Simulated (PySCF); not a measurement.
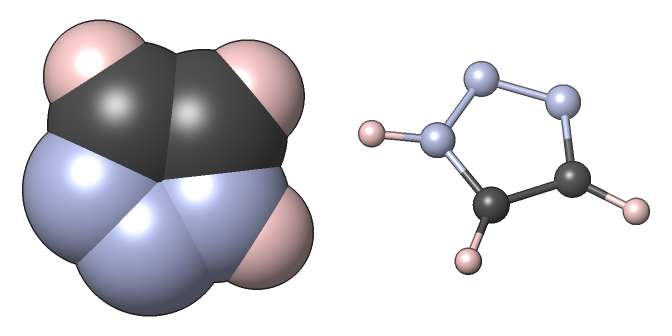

The same structure drawn twice, from different directions. Colours: carbon dark grey, nitrogen light blue, hydrogen pink.

Which formula does it have?

Answer. C2H3N3, 8 atoms: 2 carbon, 3 hydrogen and 3 nitrogen.

Does it have rings?

Answer. Independent rings (smallest set): 1 of 5 members, 1 of them aromatic.

What is the point group of this geometry?

Answer. Cs.

What is its SMILES?

Answer. c1c[nH]nn1

The parts below concern this one geometry. Atoms keep their numbers from picture to picture. Computed geometry: PBE0-D3(BJ)/def2-SVP optimisation. No frequency run is at hand to confirm it as a minimum.

## Shape

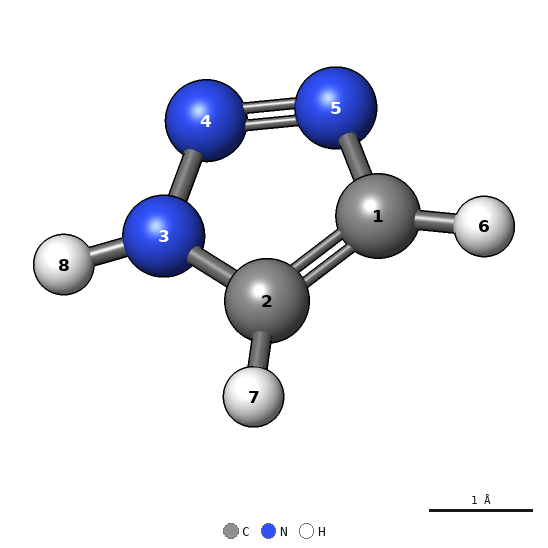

Numbered structure. No frequency run is at hand to confirm it as a minimum.

What is the geometry at N4?

Answer. N4 has 2 neighbours (N3 at 1.33, N5 at 1.29 Å); the arrangement is bent.

What is the geometry at C2?

Answer. C2 has 3 neighbours (C1 at 1.38, N3 at 1.35, H7 at 1.09 Å); the arrangement is trigonal planar.

What is the geometry at N3?

Answer. N3 has 3 neighbours (C2 at 1.35, N4 at 1.33, H8 at 1.01 Å); the arrangement is trigonal planar.

What is the geometry at C1?

Answer. C1 has 3 neighbours (C2 at 1.38, N5 at 1.36, H6 at 1.09 Å); the arrangement is trigonal planar.

What is the dihedral angle C2–C1–N5–N4?

Answer. 0° in size, that is syn (eclipsed).

## NMR shielding

The questions are on isotropic NMR shieldings of the H atoms. No frequency run is at hand to confirm it as a minimum. Method: GIAO PBE0/pcSseg-1 NMR shielding, non-relativistic, gas phase (PySCF 2.14.0).

List the isotropic NMR shieldings of the H atoms.

```json
{"atom": "H6", "σ (ppm)": "23.48"}
{"atom": "H7", "σ (ppm)": "23.67"}
{"atom": "H8", "σ (ppm)": "20.55"}
```

## Quadrupole coupling

No frequency run is at hand to confirm it as a minimum. Electric field gradients from the ground-state density, PBE0/pcSseg-1 in chloroform (IEF-PCM) (PySCF 2.14.0), non-relativistic apart from any core potentials.

Give the largest field-gradient component, the quadrupole coupling constant and the asymmetry for 14N at N3 (Q = 20.44 mb), 14N at N4 (Q = 20.44 mb), 14N at N5 (Q = 20.44 mb), 2H at H6 (Q = 2.86 mb), 2H at H7 (Q = 2.86 mb).

```
atom  V_zz (a.u.)  e²qQ/h (MHz)     η
  N3       −0.539         −2.59  0.60
  N4       −0.994         −4.77  0.67
  N5       −1.078         −5.18  0.09
  H6        0.311         0.209  0.08
  H7        0.309         0.207  0.09
```

## Polarisability

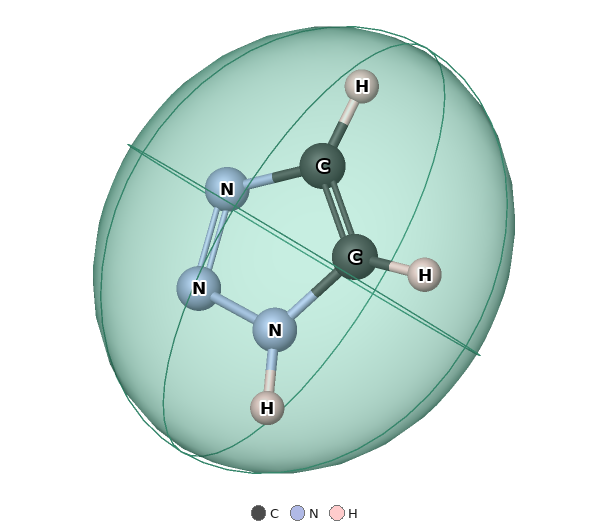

The ellipsoid shows the static dipole polarisability: its half-axes are proportional to the principal values. No frequency run is at hand to confirm it as a minimum. Computed with ωB97X-D/def2-SVPD in chloroform (IEF-PCM) (PySCF 2.14.0).

How large and how anisotropic is the polarisability?

Answer. Principal values 34.5, 60.5, 60.6 bohr³; mean 51.9 bohr³ (7.68 Å³); anisotropy 26.1 bohr³, so the longest axis is 1.76 times the shortest.

## Spin–spin coupling

No frequency run is at hand to confirm it as a minimum. Level of theory: B3LYP/pcJ-1 indirect spin-spin coupling, non-relativistic, gas phase (PySCF 2.14.0). Isotopes: 13C, 1H, 15N.

Give the spin–spin coupling constants of these pairs, with the number of bonds between them: C1/H6, C1/C2, N3/H8, C1/H7, C1/N3, C2/H6, N3/H7, N4/H6, H7/H8.

```
  pair  bonds apart  J (Hz)
C1, H6            1   206.2
C1, C2            1    73.7
N3, H8            1  −108.6
C1, H7            2    11.0
C1, N3            2   −11.3
C2, H6            2    17.8
N3, H7            2    −6.2
N4, H6            3    −3.1
H7, H8            3     1.5
```

Wall time of the runs with 8 atoms in the input: PBE0/pcSseg-1 NMR shielding (2 runs), 4.9 to 6.3 s each; TDDFT wB97X-D/def2-SVPD, 7.4 s; B3LYP/pcJ-1 indirect spin-spin coupling, 15 s; PBE0-D3(BJ)/def2-SVP geometry optimisation, 20 s. They ran on one thread of Arm Neoverse V2. This isn't a like-for-like benchmark. The hosts were shared, so the times are rough.
